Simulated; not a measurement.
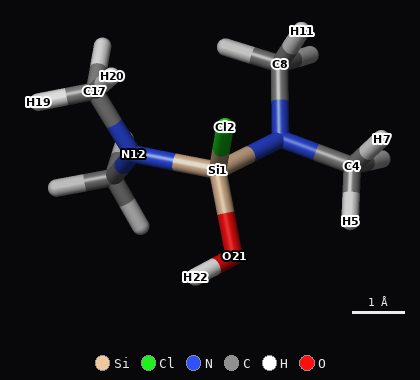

**Figure 1.** The input geometry (stick view, seen at a tilt; atoms are numbered from 1 in the order of the input). Bond lengths as drawn: Cl–Si 2.13 Å, C–H 1.10 to 1.11 Å, C–N 1.48 Å, H–O 1.01 Å, N–Si 1.73 Å and O–Si 1.68 Å.

**C4H13ClN2OSi: molecular dynamics (part 1 of 4)**

The run: molecular dynamics of C4H13ClN2OSi. Method and program: RKS PBE0-D4/STO-3G.

It belongs to a series of runs on one base structure; here: dynamics from the start. Figures and captions count atoms from 1; the log counts them from 0 in places.

### Input
```yaml
crystal:
  periodic: [false, false, false]
  atoms:
    - { symbol: Si, position_ang: [0.166691, 0.180404, 0.161801] }
    - { symbol: Cl, position_ang: [0.92438, 0.762636, 2.065418] }
    - { symbol: "N", position_ang: [1.420592, -0.122778, -0.996639] }
    - { symbol: C, position_ang: [2.181796, -1.388692, -0.856347] }
    - { symbol: H, position_ang: [1.489064, -2.193618, -0.565211] }
    - { symbol: H, position_ang: [2.643578, -1.654757, -1.822056] }
    - { symbol: H, position_ang: [2.988876, -1.329476, -0.099785] }
    - { symbol: C, position_ang: [2.288606, 1.009262, -1.397216] }
    - { symbol: H, position_ang: [2.797855, 0.768377, -2.345311] }
    - { symbol: H, position_ang: [1.674338, 1.909046, -1.555176] }
    - { symbol: H, position_ang: [3.068026, 1.250569, -0.647291] }
    - { symbol: "N", position_ang: [-0.932977, 1.446669, -0.280511] }
    - { symbol: C, position_ang: [-1.596187, 1.316926, -1.597074] }
    - { symbol: H, position_ang: [-1.784492, 0.253688, -1.815564] }
    - { symbol: H, position_ang: [-2.566737, 1.842528, -1.583905] }
    - { symbol: H, position_ang: [-1.000012, 1.736222, -2.432004] }
    - { symbol: C, position_ang: [-0.722108, 2.852481, 0.117493] }
    - { symbol: H, position_ang: [-0.102703, 3.42052, -0.605002] }
    - { symbol: H, position_ang: [-1.693474, 3.370057, 0.200534] }
    - { symbol: H, position_ang: [-0.224985, 2.880938, 1.098904] }
    - { symbol: O, position_ang: [-0.617042, -1.304707, 0.282626] }
    - { symbol: H, position_ang: [-1.411685, -1.138595, 0.888717] }
basis:
  gaussian: { orbitals: STO-3G }
hamiltonian:
  xc: pbe0
  dispersion: d4
md:
  timestep: 0.5
  n_steps: 109
  ensemble: nvt_nose_hoover
  temperature: 700.0
  initial_velocities: maxwell_boltzmann
  seed: 681564
  masses: [{ species: H, mass: 2.014 }]
```

Launched with:
```bash
dft run input.yaml --threads 1 --pin off --max-ram 2048MiB --backend cpu --events-out ev --progress --plain --runs-dir out
```

### Output
```
Engine: dft, aarch64-unknown-linux-gnu
Functional definition: PBE0
  parameter a = 0.25
  parameter kappa = 0.804
  parameter beta = 0.06672455060314922
  exchange = (1 - a)*pbe_x(kappa = kappa, mu = beta*pi^2/3) + a*exact_x
  correlation = pbe_c(beta = beta)
970 factors; integrals over basis functions are off by at most 1.6e-5 eV
mean field evaluation 1: about -29423.6985 eV, gradient 3.2e1 eV
mean field evaluation 2: about -29424.3224 eV, gradient 3.2e1 eV
mean field evaluation 4: about -29427.3106 eV, gradient 1.1e0 eV
mean field evaluation 8: about -29427.2513 eV, gradient 2.7e-2 eV
mean field -29427.25126807 eV, -1081.4315375941 hartree, gradient 3.7e-5 eV, S^2 0.000000; 0 other end points of the search recorded, 0 dependent functions left out
the calculation of the forces begins
reference -29427.25129405 eV, -1081.4315385490 hartree; 45, 45 occupied and 21, 21 virtual orbitals, 970 factors
md step     0: t =     0.00 fs  T =   700.0 K  F+E_penalty+E_count = -29427.81753576 eV  E_kin = 1.809640 eV  conserved = -29426.00789578 eV  (22 SCF iters)
these checks for a lower state are left out or cut short: starts, cluster_reference, orbital_swaps, neighbouring_geometries, increment
970 factors; integrals over basis functions are off by at most 1.6e-5 eV
mean field evaluation 16: about -29427.2884 eV, gradient 4.3e-3 eV
mean field -29427.22485600 eV, -1081.4305669686 hartree, gradient 2.0e-5 eV, S^2 0.000000; 0 other end points of the search recorded, 0 dependent functions left out
the calculation of the forces begins
reference -29427.22488199 eV, -1081.4305679238 hartree; 45, 45 occupied and 21, 21 virtual orbitals, 970 factors
md step     1: t =     0.50 fs  T =   690.0 K  F+E_penalty+E_count = -29427.79156329 eV  E_kin = 1.783851 eV  conserved = -29426.00771262 eV  (25 SCF iters, 3 dispersion substeps)
[... from here on the SCF iterations and repeated set-up lines of each step are left out, up to the last step ...]
md step     2: t =     1.00 fs  T =   661.5 K  F+E_penalty+E_count = -29427.71720647 eV  E_kin = 1.710213 eV  conserved = -29426.00699558 eV  (25 SCF iters, 3 dispersion substeps)
md step     3: t =     1.50 fs  T =   619.0 K  F+E_penalty+E_count = -29427.60606345 eV  E_kin = 1.600214 eV  conserved = -29426.00585799 eV  (25 SCF iters, 3 dispersion substeps)
md step     4: t =     2.00 fs  T =   569.3 K  F+E_penalty+E_count = -29427.47616029 eV  E_kin = 1.471626 eV  conserved = -29426.00455718 eV  (25 SCF iters, 3 dispersion substeps)
md step     5: t =     2.50 fs  T =   520.1 K  F+E_penalty+E_count = -29427.34790275 eV  E_kin = 1.344513 eV  conserved = -29426.00343929 eV  (25 SCF iters, 3 dispersion substeps)
md step     6: t =     3.00 fs  T =   478.1 K  F+E_penalty+E_count = -29427.23878368 eV  E_kin = 1.236070 eV  conserved = -29426.00280419 eV  (25 SCF iters, 3 dispersion substeps)
md step     7: t =     3.50 fs  T =   447.2 K  F+E_penalty+E_count = -29427.15883763 eV  E_kin = 1.156220 eV  conserved = -29426.00276494 eV  (25 SCF iters, 3 dispersion substeps)
md step     8: t =     4.00 fs  T =   427.8 K  F+E_penalty+E_count = -29427.10888511 eV  E_kin = 1.105900 eV  conserved = -29426.00320596 eV  (25 SCF iters, 3 dispersion substeps)
md step     9: t =     4.50 fs  T =   417.2 K  F+E_penalty+E_count = -29427.08220060 eV  E_kin = 1.078645 eV  conserved = -29426.00386908 eV  (27 SCF iters, 3 dispersion substeps)
md step    10: t =     5.00 fs  T =   411.7 K  F+E_penalty+E_count = -29427.06837365 eV  E_kin = 1.064305 eV  conserved = -29426.00449522 eV  (27 SCF iters, 3 dispersion substeps)
md step    11: t =     5.50 fs  T =   407.3 K  F+E_penalty+E_count = -29427.05729200 eV  E_kin = 1.052929 eV  conserved = -29426.00492273 eV  (27 SCF iters, 3 dispersion substeps)
md step    12: t =     6.00 fs  T =   401.3 K  F+E_penalty+E_count = -29427.04177117 eV  E_kin = 1.037384 eV  conserved = -29426.00509986 eV  (26 SCF iters, 3 dispersion substeps)
md step    13: t =     6.50 fs  T =   392.4 K  F+E_penalty+E_count = -29427.01854533 eV  E_kin = 1.014386 eV  conserved = -29426.00504469 eV  (26 SCF iters, 3 dispersion substeps)
md step    14: t =     7.00 fs  T =   380.8 K  F+E_penalty+E_count = -29426.98812660 eV  E_kin = 0.984399 eV  conserved = -29426.00480205 eV  (26 SCF iters, 3 dispersion substeps)
md step    15: t =     7.50 fs  T =   367.9 K  F+E_penalty+E_count = -29426.95416124 eV  E_kin = 0.951020 eV  conserved = -29426.00442199 eV  (26 SCF iters, 3 dispersion substeps)
md step    16: t =     8.00 fs  T =   355.9 K  F+E_penalty+E_count = -29426.92263977 eV  E_kin = 0.920186 eV  conserved = -29426.00395611 eV  (27 SCF iters, 3 dispersion substeps)
md step    17: t =     8.50 fs  T =   347.9 K  F+E_penalty+E_count = -29426.90101476 eV  E_kin = 0.899285 eV  conserved = -29426.00346959 eV  (23 SCF iters, 3 dispersion substeps)
md step    18: t =     9.00 fs  T =   346.6 K  F+E_penalty+E_count = -29426.89709664 eV  E_kin = 0.896047 eV  conserved = -29426.00304748 eV  (27 SCF iters, 3 dispersion substeps)
md step    19: t =     9.50 fs  T =   354.8 K  F+E_penalty+E_count = -29426.91763992 eV  E_kin = 0.917128 eV  conserved = -29426.00279185 eV  (25 SCF iters, 3 dispersion substeps)
md step    20: t =    10.00 fs  T =   373.9 K  F+E_penalty+E_count = -29426.96669988 eV  E_kin = 0.966495 eV  conserved = -29426.00280270 eV  (25 SCF iters, 3 dispersion substeps)
md step    21: t =    10.50 fs  T =   403.8 K  F+E_penalty+E_count = -29427.04407664 eV  E_kin = 1.043891 eV  conserved = -29426.00314555 eV  (25 SCF iters, 3 dispersion substeps)
md step    22: t =    11.00 fs  T =   442.5 K  F+E_penalty+E_count = -29427.14433042 eV  E_kin = 1.143887 eV  conserved = -29426.00382027 eV  (25 SCF iters, 3 dispersion substeps)
md step    23: t =    11.50 fs  T =   485.8 K  F+E_penalty+E_count = -29427.25682690 eV  E_kin = 1.255936 eV  conserved = -29426.00474782 eV  (25 SCF iters, 3 dispersion substeps)
md step    24: t =    12.00 fs  T =   528.3 K  F+E_penalty+E_count = -29427.36702046 eV  E_kin = 1.365643 eV  conserved = -29426.00577885 eV  (25 SCF iters, 3 dispersion substeps)
md step    25: t =    12.50 fs  T =   563.6 K  F+E_penalty+E_count = -29427.45882797 eV  E_kin = 1.457109 eV  conserved = -29426.00672527 eV  (25 SCF iters, 3 dispersion substeps)
md step    26: t =    13.00 fs  T =   586.4 K  F+E_penalty+E_count = -29427.51762375 eV  E_kin = 1.515890 eV  conserved = -29426.00739120 eV  (25 SCF iters, 3 dispersion substeps)
md step    27: t =    13.50 fs  T =   592.6 K  F+E_penalty+E_count = -29427.53328695 eV  E_kin = 1.532005 eV  conserved = -29426.00761938 eV  (25 SCF iters, 3 dispersion substeps)
md step    28: t =    14.00 fs  T =   581.1 K  F+E_penalty+E_count = -29427.50266787 eV  E_kin = 1.502374 eV  conserved = -29426.00732166 eV  (25 SCF iters, 3 dispersion substeps)
md step    29: t =    14.50 fs  T =   554.0 K  F+E_penalty+E_count = -29427.43088939 eV  E_kin = 1.432076 eV  conserved = -29426.00652137 eV  (25 SCF iters, 3 dispersion substeps)
md step    30: t =    15.00 fs  T =   516.0 K  F+E_penalty+E_count = -29427.33085527 eV  E_kin = 1.333835 eV  conserved = -29426.00538430 eV  (25 SCF iters, 3 dispersion substeps)
md step    31: t =    15.50 fs  T =   474.0 K  F+E_penalty+E_count = -29427.22057431 eV  E_kin = 1.225347 eV  conserved = -29426.00421631 eV  (25 SCF iters, 3 dispersion substeps)
md step    32: t =    16.00 fs  T =   435.1 K  F+E_penalty+E_count = -29427.11854410 eV  E_kin = 1.124804 eV  conserved = -29426.00332130 eV  (25 SCF iters, 3 dispersion substeps)
md step    33: t =    16.50 fs  T =   404.6 K  F+E_penalty+E_count = -29427.03881205 eV  E_kin = 1.046029 eV  conserved = -29426.00293313 eV  (25 SCF iters, 3 dispersion substeps)
md step    34: t =    17.00 fs  T =   385.0 K  F+E_penalty+E_count = -29426.98755873 eV  E_kin = 0.995199 eV  conserved = -29426.00306579 eV  (25 SCF iters, 3 dispersion substeps)
md step    35: t =    17.50 fs  T =   375.4 K  F+E_penalty+E_count = -29426.96283625 eV  E_kin = 0.970555 eV  conserved = -29426.00354520 eV  (25 SCF iters, 3 dispersion substeps)
md step    36: t =    18.00 fs  T =   373.2 K  F+E_penalty+E_count = -29426.95712730 eV  E_kin = 0.964835 eV  conserved = -29426.00412871 eV  (23 SCF iters, 3 dispersion substeps)
md step    37: t =    18.50 fs  T =   374.8 K  F+E_penalty+E_count = -29426.96104169 eV  E_kin = 0.968851 eV  conserved = -29426.00462229 eV  (26 SCF iters, 3 dispersion substeps)
md step    38: t =    19.00 fs  T =   377.0 K  F+E_penalty+E_count = -29426.96637961 eV  E_kin = 0.974501 eV  conserved = -29426.00493190 eV  (26 SCF iters, 3 dispersion substeps)
md step    39: t =    19.50 fs  T =   377.7 K  F+E_penalty+E_count = -29426.96773659 eV  E_kin = 0.976389 eV  conserved = -29426.00504726 eV  (26 SCF iters, 3 dispersion substeps)
md step    40: t =    20.00 fs  T =   376.1 K  F+E_penalty+E_count = -29426.96281903 eV  E_kin = 0.972189 eV  conserved = -29426.00499901 eV  (26 SCF iters, 3 dispersion substeps)
md step    41: t =    20.50 fs  T =   372.2 K  F+E_penalty+E_count = -29426.95205286 eV  E_kin = 0.962281 eV  conserved = -29426.00482782 eV  (26 SCF iters, 3 dispersion substeps)
md step    42: t =    21.00 fs  T =   367.1 K  F+E_penalty+E_count = -29426.93795439 eV  E_kin = 0.949137 eV  conserved = -29426.00457508 eV  (26 SCF iters, 3 dispersion substeps)
md step    43: t =    21.50 fs  T =   362.3 K  F+E_penalty+E_count = -29426.92446075 eV  E_kin = 0.936638 eV  conserved = -29426.00429584 eV  (26 SCF iters, 3 dispersion substeps)
md step    44: t =    22.00 fs  T =   359.5 K  F+E_penalty+E_count = -29426.91614481 eV  E_kin = 0.929336 eV  conserved = -29426.00401334 eV  (26 SCF iters, 3 dispersion substeps)
md step    45: t =    22.50 fs  T =   360.4 K  F+E_penalty+E_count = -29426.91745697 eV  E_kin = 0.931618 eV  conserved = -29426.00379638 eV  (26 SCF iters, 3 dispersion substeps)
md step    46: t =    23.00 fs  T =   366.2 K  F+E_penalty+E_count = -29426.93174991 eV  E_kin = 0.946789 eV  conserved = -29426.00370168 eV  (26 SCF iters, 3 dispersion substeps)
md step    47: t =    23.50 fs  T =   377.6 K  F+E_penalty+E_count = -29426.96037803 eV  E_kin = 0.976167 eV  conserved = -29426.00377752 eV  (26 SCF iters, 3 dispersion substeps)
md step    48: t =    24.00 fs  T =   393.9 K  F+E_penalty+E_count = -29427.00196759 eV  E_kin = 1.018359 eV  conserved = -29426.00405557 eV  (26 SCF iters, 3 dispersion substeps)
md step    49: t =    24.50 fs  T =   413.5 K  F+E_penalty+E_count = -29427.05204392 eV  E_kin = 1.068926 eV  conserved = -29426.00450945 eV  (26 SCF iters, 3 dispersion substeps)
md step    50: t =    25.00 fs  T =   433.5 K  F+E_penalty+E_count = -29427.10332048 eV  E_kin = 1.120638 eV  conserved = -29426.00508831 eV  (26 SCF iters, 3 dispersion substeps)
md step    51: t =    25.50 fs  T =   450.4 K  F+E_penalty+E_count = -29427.14662707 eV  E_kin = 1.164424 eV  conserved = -29426.00569151 eV  (26 SCF iters, 3 dispersion substeps)
md step    52: t =    26.00 fs  T =   460.7 K  F+E_penalty+E_count = -29427.17253611 eV  E_kin = 1.190974 eV  conserved = -29426.00618756 eV  (26 SCF iters, 3 dispersion substeps)
md step    53: t =    26.50 fs  T =   461.4 K  F+E_penalty+E_count = -29427.17342251 eV  E_kin = 1.192780 eV  conserved = -29426.00644083 eV  (26 SCF iters, 3 dispersion substeps)
md step    54: t =    27.00 fs  T =   451.1 K  F+E_penalty+E_count = -29427.14555020 eV  E_kin = 1.166183 eV  conserved = -29426.00634821 eV  (24 SCF iters, 3 dispersion substeps)
md step    55: t =    27.50 fs  T =   430.5 K  F+E_penalty+E_count = -29427.09061144 eV  E_kin = 1.112874 eV  conserved = -29426.00588127 eV  (26 SCF iters, 3 dispersion substeps)
md step    56: t =    28.00 fs  T =   402.4 K  F+E_penalty+E_count = -29427.01605954 eV  E_kin = 1.040198 eV  conserved = -29426.00512672 eV  (26 SCF iters, 3 dispersion substeps)
md step    57: t =    28.50 fs  T =   371.2 K  F+E_penalty+E_count = -29426.93369935 eV  E_kin = 0.959746 eV  conserved = -29426.00428328 eV  (26 SCF iters, 3 dispersion substeps)
md step    58: t =    29.00 fs  T =   342.1 K  F+E_penalty+E_count = -29426.85660360 eV  E_kin = 0.884335 eV  conserved = -29426.00360171 eV  (27 SCF iters, 3 dispersion substeps)
md step    59: t =    29.50 fs  T =   318.9 K  F+E_penalty+E_count = -29426.79531654 eV  E_kin = 0.824331 eV  conserved = -29426.00327199 eV  (27 SCF iters, 3 dispersion substeps)
md step    60: t =    30.00 fs  T =   303.6 K  F+E_penalty+E_count = -29426.75498718 eV  E_kin = 0.784852 eV  conserved = -29426.00334250 eV  (26 SCF iters, 3 dispersion substeps)
md step    61: t =    30.50 fs  T =   296.0 K  F+E_penalty+E_count = -29426.73469044 eV  E_kin = 0.765123 eV  conserved = -29426.00368474 eV  (27 SCF iters, 3 dispersion substeps)
md step    62: t =    31.00 fs  T =   294.0 K  F+E_penalty+E_count = -29426.72912480 eV  E_kin = 0.760043 eV  conserved = -29426.00411708 eV  (27 SCF iters, 3 dispersion substeps)
md step    63: t =    31.50 fs  T =   295.1 K  F+E_penalty+E_count = -29426.73139906 eV  E_kin = 0.762896 eV  conserved = -29426.00447815 eV  (27 SCF iters, 3 dispersion substeps)
md step    64: t =    32.00 fs  T =   297.0 K  F+E_penalty+E_count = -29426.73556692 eV  E_kin = 0.767828 eV  conserved = -29426.00468208 eV  (27 SCF iters, 3 dispersion substeps)
md step    65: t =    32.50 fs  T =   298.3 K  F+E_penalty+E_count = -29426.73805396 eV  E_kin = 0.771276 eV  conserved = -29426.00471815 eV  (27 SCF iters, 3 dispersion substeps)
md step    66: t =    33.00 fs  T =   298.7 K  F+E_penalty+E_count = -29426.73794324 eV  E_kin = 0.772288 eV  conserved = -29426.00461861 eV  (27 SCF iters, 3 dispersion substeps)
md step    67: t =    33.50 fs  T =   298.7 K  F+E_penalty+E_count = -29426.73652941 eV  E_kin = 0.772101 eV  conserved = -29426.00443931 eV  (27 SCF iters, 3 dispersion substeps)
md step    68: t =    34.00 fs  T =   299.1 K  F+E_penalty+E_count = -29426.73651068 eV  E_kin = 0.773358 eV  conserved = -29426.00423389 eV  (26 SCF iters, 3 dispersion substeps)
md step    69: t =    34.50 fs  T =   301.4 K  F+E_penalty+E_count = -29426.74109837 eV  E_kin = 0.779222 eV  conserved = -29426.00405745 eV  (26 SCF iters, 3 dispersion substeps)
md step    70: t =    35.00 fs  T =   306.6 K  F+E_penalty+E_count = -29426.75313808 eV  E_kin = 0.792503 eV  conserved = -29426.00395375 eV  (27 SCF iters, 3 dispersion substeps)
md step    71: t =    35.50 fs  T =   315.2 K  F+E_penalty+E_count = -29426.77439330 eV  E_kin = 0.814950 eV  conserved = -29426.00394857 eV  (26 SCF iters, 3 dispersion substeps)
md step    72: t =    36.00 fs  T =   327.6 K  F+E_penalty+E_count = -29426.80511329 eV  E_kin = 0.846825 eV  conserved = -29426.00404495 eV  (26 SCF iters, 3 dispersion substeps)
md step    73: t =    36.50 fs  T =   343.0 K  F+E_penalty+E_count = -29426.84394356 eV  E_kin = 0.886800 eV  conserved = -29426.00422939 eV  (23 SCF iters, 3 dispersion substeps)
md step    74: t =    37.00 fs  T =   360.6 K  F+E_penalty+E_count = -29426.88809166 eV  E_kin = 0.932112 eV  conserved = -29426.00448569 eV  (26 SCF iters, 3 dispersion substeps)
md step    75: t =    37.50 fs  T =   378.6 K  F+E_penalty+E_count = -29426.93357804 eV  E_kin = 0.978797 eV  conserved = -29426.00480478 eV  (26 SCF iters, 3 dispersion substeps)
```

Run time: the PBE0-D4/STO-3G dynamics run behind this (22 atoms in its input) took 28 min on one thread of Arm Neoverse N1, with a peak memory of 0.2 GiB. The host was shared, so the time is rough. The program was a development build.
